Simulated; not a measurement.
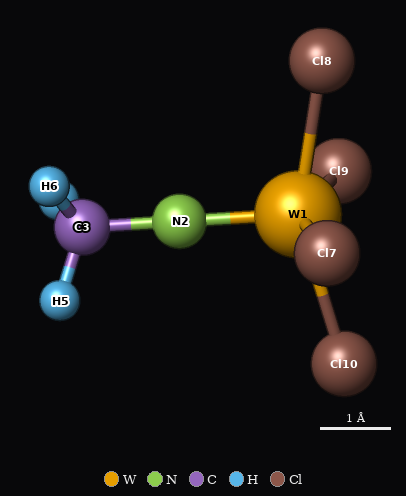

Fig. 1: The structure (ball-and-stick view, seen at a tilt; atoms are numbered from 1 in the order of the input). Sticks mark near contacts. Bond lengths as drawn: Cl–W 2.33 Å, C–H 1.11 Å, C–N 1.41 Å and N–W 1.72 Å.

## Two runs on CH$_{3}$Cl$_{4}$NW

System: CH$_{3}$Cl$_{4}$NW (W(NMe)Cl4).
Method of run 1: RKS PBE-D4/def2-TZVP.

The geometry comes from this level: PBE-D4/def2-SVP. Text and figures count atoms from 1; the logs count them from 0 in places.

### Input file, run 1
```yaml
crystal:
  periodic: [false, false, false]
  atoms:
    - {symbol: W, position_ang: [0.013187, 0.012574, -1.337472]}
    - {symbol: N, position_ang: [0.006548, 0.001827, 0.384102]}
    - {symbol: C, position_ang: [-0.013993, -0.014824, 1.796707]}
    - {symbol: H, position_ang: [-1.052618, 0.130613, 2.165479]}
    - {symbol: H, position_ang: [0.365398, -0.989094, 2.174214]}
    - {symbol: H, position_ang: [0.625904, 0.799186, 2.200788]}
    - {symbol: Cl, position_ang: [2.290407, 0.021740, -1.845715]}
    - {symbol: Cl, position_ang: [0.007500, 2.291562, -1.836910]}
    - {symbol: Cl, position_ang: [-2.263414, 0.008273, -1.845297]}
    - {symbol: Cl, position_ang: [0.021082, -2.261847, -1.855885]}
basis:
  gaussian: {orbitals: def2-TZVP, initial_orbitals: start.molden}
hamiltonian: {xc: pbe, dispersion: d4}
scf: {omitted_lower_state_checks: [starts]}
output: {orbitals: {seedname: orbitals}}
```

Launched with:
```bash
dft run in.yaml --threads 4 --pin off --events-out ev --progress --plain --max-ram 4787MiB
```

Hardware: 4 threads of Arm Neoverse V1, 23 GiB of memory available, shared host.

### Output (run 1)
```
Functional definition: PBE
  parameter kappa = 0.804
  parameter beta = 0.06672455060314922
  exchange = pbe_x(kappa = kappa, mu = beta*pi^2/3)
  correlation = pbe_c(beta = beta)
these checks for a lower state are left out or cut short: starts
1815 factors; their error is unknown
mean field evaluation 1: about -54479.1734 eV, gradient 1.8e1 eV
mean field evaluation 2: about -54479.3841 eV, gradient 2.8e-1 eV
mean field evaluation 4: about -54479.3575 eV, gradient 1.0e-3 eV
mean field -54479.35748947 eV, -2002.0794603031 hartree, gradient 1.1e-5 eV, S^2 0.000000; 0 other end points of the search recorded, 0 dependent functions left out
reference -54479.35753796 eV, -2002.0794620850 hartree; 49, 49 occupied and 219, 219 virtual orbitals, 1815 factors
Total energy: -54479.79965620 eV, -2002.0957096309 hartree
Checks for a lower state left out: starts
```

For run 2 the input was changed thus:
```diff
-  gaussian: {orbitals: def2-TZVP, initial_orbitals: start.molden}
+  gaussian: {orbitals: def2-SVP, initial_orbitals: start.molden}
```

Predict how the results change.

The total energy of run 2 is 475.4 kcal/mol higher, which measures the change of settings and not a stability. The HOMO goes from −7.09 to −7.00 eV. The LUMO goes from −4.88 to −4.81 eV. The basis functions go from 268 to 147. On the same kind of shared host run 2 took about 0.53 times as long.

### Output (run 2)
```
Functional definition: PBE
  parameter kappa = 0.804
  parameter beta = 0.06672455060314922
  exchange = pbe_x(kappa = kappa, mu = beta*pi^2/3)
  correlation = pbe_c(beta = beta)
these checks for a lower state are left out or cut short: starts
1591 factors; their error is unknown
mean field evaluation 1: about -54458.3181 eV, gradient 2.5e1 eV
mean field evaluation 2: about -54458.8375 eV, gradient 6.8e-1 eV
mean field evaluation 4: about -54458.7428 eV, gradient 1.9e-1 eV
mean field -54458.74280854 eV, -2001.3218847521 hartree, gradient 4.9e-5 eV, S^2 0.000000; 0 other end points of the search recorded, 0 dependent functions left out
reference -54458.74287772 eV, -2001.3218872946 hartree; 49, 49 occupied and 98, 98 virtual orbitals, 1591 factors
Total energy: -54459.18499597 eV, -2001.3381348405 hartree
Checks for a lower state left out: starts
```

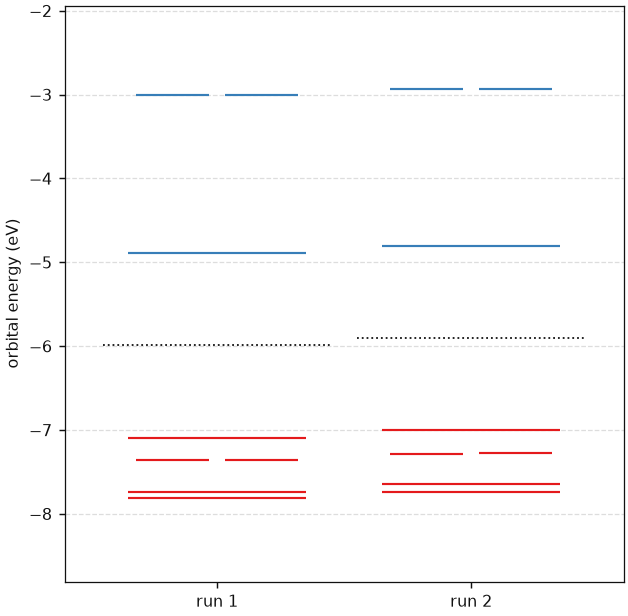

Fig. 2: The five highest filled and three lowest empty orbital energies of the two runs; the dotted lines part filled from empty levels. The HOMO–LUMO gap is 2.21 eV in run 1 and 2.19 eV in run 2.

### The two runs side by side

| quantity | run 1 | run 2 |
| --- | --- | --- |
| outcome | converged | converged |
| total energy (hartree) | −2002.095710 | −2001.338135 |
| HOMO (eV) | −7.09 | −7.00 |
| LUMO (eV) | −4.88 | −4.81 |
| basis functions | 268 | 147 |
| wall time (shared host) | 5 s | 2.6 s |
